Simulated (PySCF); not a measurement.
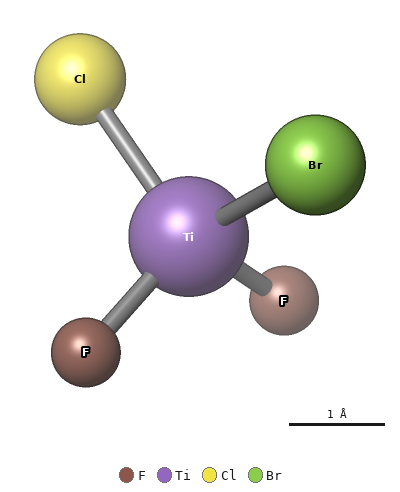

Fig. 1: The input geometry (ball-and-stick view, seen at a tilt). Sticks mark near contacts. Bond lengths as drawn: Br–Ti 2.33 Å, Cl–Ti 2.17 Å and F–Ti 1.73 Å.

# Property calculation, with input and output: TiBrClF2

The run: property calculation of TiBrClF2, SMILES [F][Ti]([F])([Cl])[Br]. Method and program: HF/def2-TZVP, RHF (PySCF 2.14.0).

The geometry comes from this level: PBE0-D4/def2-TZVP.

**The input (job.py)**
```python
import numpy
from pyscf import gto, scf, lo

mol = gto.Mole()
mol.atom = [
    ('F', (-0.057300, -0.294300, 1.771900)),
    ('Ti', (0.065800, -0.100000, 0.054100)),
    ('F', (1.426000, -1.003300, -0.527100)),
    ('Cl', (-1.746200, -0.827100, -0.890900)),
    ('Br', (0.361500, 2.151000, -0.449400)),
]
mol.basis = 'def2-tzvp'
mol.verbose = 3
mol.max_memory = 1860
mol.build()

mf = scf.RHF(mol)
mf = mf.density_fit(auxbasis='def2-universal-jkfit')
mf.conv_tol = 1e-10
mf.kernel()
if not mf.converged:
    mf = mf.newton().run(mf.mo_coeff, mf.mo_occ)

e_final = mf.e_tot
print('Final energy', e_final)
dip = mf.dip_moment()
pop, q = mf.mulliken_pop()
quad = mf.quad_moment()
occ = mf.mo_coeff[:, mf.mo_occ > 0]
iaos = lo.vec_lowdin(lo.iao.iao(mol, occ), mf.get_ovlp())
c = iaos.T @ mf.get_ovlp() @ occ
pop_iao, q_iao = scf.hf.mulliken_pop(lo.iao.reference_mol(mol), (c * mf.mo_occ[mf.mo_occ > 0]) @ c.T, numpy.eye(c.shape[0]), verbose=0)
print('IAO charges', numpy.round(q_iao, 4))
```

Launch command:
```bash
OMP_NUM_THREADS=1 python job.py
```

**Output**
```
converged SCF energy = -4079.56432356064
Final energy -4079.5643235606362
Dipole moment(X, Y, Z, Debye): -0.22180,  0.28566, -0.23063
 ** Mulliken pop  **
pop of  0 F 1s            0.77363
pop of  0 F 2s            1.19998
pop of  0 F 3s            0.59519
pop of  0 F 4s            1.01079
pop of  0 F 5s            0.39480
pop of  0 F 2px           0.75135
pop of  0 F 2py           0.74944
pop of  0 F 2pz           0.72731
pop of  0 F 3px           0.77655
pop of  0 F 3py           0.77541
pop of  0 F 3pz           0.76031
pop of  0 F 4px           0.35816
pop of  0 F 4py           0.35610
pop of  0 F 4pz           0.29226
pop of  0 F 3dxy          0.00000
pop of  0 F 3dyz          0.00006
pop of  0 F 3dz^2         0.00017
pop of  0 F 3dxz          0.00006
pop of  0 F 3dx2-y2       0.00000
pop of  0 F 4dxy          0.00007
pop of  0 F 4dyz          0.00277
pop of  0 F 4dz^2         0.00361
pop of  0 F 4dxz          0.00269
pop of  0 F 4dx2-y2       0.00007
pop of  0 F 4f-3          0.00000
pop of  0 F 4f-2          0.00000
pop of  0 F 4f-1          0.00007
pop of  0 F 4f+0          0.00013
pop of  0 F 4f+1          0.00006
pop of  0 F 4f+2          0.00000
pop of  0 F 4f+3          0.00000
pop of  1 Ti 1s           1.99975
pop of  1 Ti 2s           2.00177
pop of  1 Ti 3s           1.27497
pop of  1 Ti 4s           0.73883
pop of  1 Ti 5s           0.17698
pop of  1 Ti 6s          -0.01563
pop of  1 Ti 2px          1.99663
pop of  1 Ti 2py          1.99663
pop of  1 Ti 2pz          1.99664
pop of  1 Ti 3px          1.68314
pop of  1 Ti 3py          1.67898
pop of  1 Ti 3pz          1.68598
pop of  1 Ti 4px          0.35733
pop of  1 Ti 4py          0.36048
pop of  1 Ti 4pz          0.35424
pop of  1 Ti 5px          0.06652
pop of  1 Ti 5py          0.08528
pop of  1 Ti 5pz          0.06362
pop of  1 Ti 3dxy         0.08247
pop of  1 Ti 3dyz         0.05892
pop of  1 Ti 3dz^2        0.10164
pop of  1 Ti 3dxz         0.07172
pop of  1 Ti 3dx2-y2      0.09931
pop of  1 Ti 4dxy         0.13390
pop of  1 Ti 4dyz         0.09993
pop of  1 Ti 4dz^2        0.17173
pop of  1 Ti 4dxz         0.12363
pop of  1 Ti 4dx2-y2      0.15332
pop of  1 Ti 5dxy         0.09467
pop of  1 Ti 5dyz         0.10433
pop of  1 Ti 5dz^2        0.06284
pop of  1 Ti 5dxz         0.09081
pop of  1 Ti 5dx2-y2      0.09535
pop of  1 Ti 6dxy         0.00336
pop of  1 Ti 6dyz         0.00338
pop of  1 Ti 6dz^2        0.00308
pop of  1 Ti 6dxz         0.00384
pop of  1 Ti 6dx2-y2      0.00127
pop of  1 Ti 4f-3         0.00924
pop of  1 Ti 4f-2         0.00768
pop of  1 Ti 4f-1         0.01148
pop of  1 Ti 4f+0         0.01415
pop of  1 Ti 4f+1         0.01413
pop of  1 Ti 4f+2         0.00650
pop of  1 Ti 4f+3         0.01002
pop of  2 F 1s            0.77363
pop of  2 F 2s            1.19998
pop of  2 F 3s            0.59519
pop of  2 F 4s            1.01078
pop of  2 F 5s            0.39480
pop of  2 F 2px           0.73551
pop of  2 F 2py           0.74304
pop of  2 F 2pz           0.74954
pop of  2 F 3px           0.76590
pop of  2 F 3py           0.77110
pop of  2 F 3pz           0.77525
pop of  2 F 4px           0.31638
pop of  2 F 4py           0.33858
pop of  2 F 4pz           0.35159
pop of  2 F 3dxy          0.00010
pop of  2 F 3dyz          0.00003
pop of  2 F 3dz^2         0.00004
pop of  2 F 3dxz          0.00006
pop of  2 F 3dx2-y2       0.00006
pop of  2 F 4dxy          0.00247
pop of  2 F 4dyz          0.00109
pop of  2 F 4dz^2         0.00120
pop of  2 F 4dxz          0.00200
pop of  2 F 4dx2-y2       0.00246
pop of  2 F 4f-3          0.00006
pop of  2 F 4f-2          0.00005
pop of  2 F 4f-1          0.00001
pop of  2 F 4f+0          0.00003
pop of  2 F 4f+1          0.00003
pop of  2 F 4f+2          0.00002
pop of  2 F 4f+3          0.00005
pop of  3 Cl 1s           2.01180
pop of  3 Cl 2s           0.44602
pop of  3 Cl 3s           1.51621
pop of  3 Cl 4s           1.07667
pop of  3 Cl 5s           0.91394
pop of  3 Cl 2px          1.39337
pop of  3 Cl 2py          1.39563
pop of  3 Cl 2pz          1.39561
pop of  3 Cl 3px          0.56500
pop of  3 Cl 3py          0.56348
pop of  3 Cl 3pz          0.56349
pop of  3 Cl 4px          0.34043
pop of  3 Cl 4py          0.35647
pop of  3 Cl 4pz          0.35595
pop of  3 Cl 5px          0.97504
pop of  3 Cl 5py          0.99164
pop of  3 Cl 5pz          0.99289
pop of  3 Cl 6px          0.46831
pop of  3 Cl 6py          0.52800
pop of  3 Cl 6pz          0.52905
pop of  3 Cl 3dxy         0.00130
pop of  3 Cl 3dyz         0.00044
pop of  3 Cl 3dz^2        0.00062
pop of  3 Cl 3dxz         0.00163
pop of  3 Cl 3dx2-y2      0.00133
pop of  3 Cl 4dxy         0.00632
pop of  3 Cl 4dyz         0.00249
pop of  3 Cl 4dz^2        0.00335
pop of  3 Cl 4dxz         0.00747
pop of  3 Cl 4dx2-y2      0.00640
pop of  3 Cl 4f-3         0.00041
pop of  3 Cl 4f-2         0.00037
pop of  3 Cl 4f-1         0.00006
pop of  3 Cl 4f+0         0.00021
pop of  3 Cl 4f+1         0.00035
pop of  3 Cl 4f+2         0.00037
pop of  3 Cl 4f+3         0.00034
pop of  4 Br 1s           1.99959
pop of  4 Br 2s           2.00400
pop of  4 Br 3s           1.15941
pop of  4 Br 4s           0.77694
pop of  4 Br 5s           0.97453
pop of  4 Br 6s           1.04511
pop of  4 Br 2px          1.99894
pop of  4 Br 2py          1.99887
pop of  4 Br 2pz          1.99894
pop of  4 Br 3px          1.98080
pop of  4 Br 3py          1.97949
pop of  4 Br 3pz          1.98080
pop of  4 Br 4px          0.42524
pop of  4 Br 4py          0.38312
pop of  4 Br 4pz          0.42498
pop of  4 Br 5px          0.99821
pop of  4 Br 5py          0.95578
pop of  4 Br 5pz          0.99898
pop of  4 Br 6px          0.46311
pop of  4 Br 6py          0.34407
pop of  4 Br 6pz          0.46374
pop of  4 Br 3dxy         1.79654
pop of  4 Br 3dyz         1.79655
pop of  4 Br 3dz^2        1.79699
pop of  4 Br 3dxz         1.79720
pop of  4 Br 3dx2-y2      1.79663
pop of  4 Br 4dxy         0.20436
pop of  4 Br 4dyz         0.20428
pop of  4 Br 4dz^2        0.20369
pop of  4 Br 4dxz         0.20339
pop of  4 Br 4dx2-y2      0.20407
pop of  4 Br 5dxy        -0.00218
pop of  4 Br 5dyz        -0.00178
pop of  4 Br 5dz^2       -0.00209
pop of  4 Br 5dxz        -0.00307
pop of  4 Br 5dx2-y2      0.00031
pop of  4 Br 6dxy         0.00854
pop of  4 Br 6dyz         0.00950
pop of  4 Br 6dz^2        0.00540
pop of  4 Br 6dxz         0.00324
pop of  4 Br 6dx2-y2      0.01122
pop of  4 Br 4f-3         0.00091
pop of  4 Br 4f-2         0.00014
pop of  4 Br 4f-1         0.00056
pop of  4 Br 4f+0         0.00032
pop of  4 Br 4f+1         0.00004
pop of  4 Br 4f+2         0.00056
pop of  4 Br 4f+3         0.00068
 ** Mulliken atomic charges  **
charge of    0F =     -0.53103
charge of    1Ti =      1.86518
charge of    2F =     -0.53105
charge of    3Cl =     -0.41248
charge of    4Br =     -0.39062
Traceless quadrupole moment (Debye*A):

IAO charges [-0.5394  1.9452 -0.5394 -0.4419 -0.4244]
```

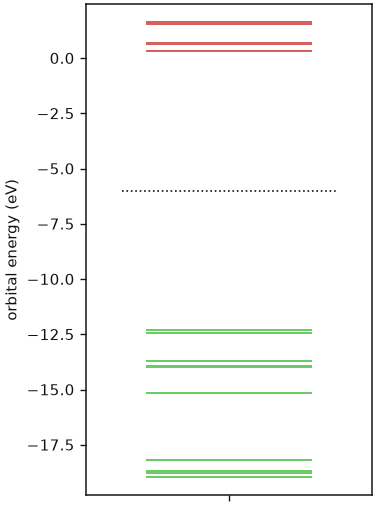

Fig. 2: Orbital energies near the frontier; the dotted line parts filled from empty levels, and levels within 0.02 eV of each other stand side by side. Highest filled −12.30 eV, lowest empty 0.31 eV, 12.61 eV apart.

**Summary**

```tsv
quantity	value
outcome	converged
total energy	−4079.564324 hartree
basis functions	192
HOMO	−12.30 eV
LUMO	0.31 eV
dipole moment	0.43 D
hardware	1 thread of AMD EPYC (Zen 3), 16 GiB of memory available, shared host
wall time	6.9 s
peak memory	0.35 GiB
```
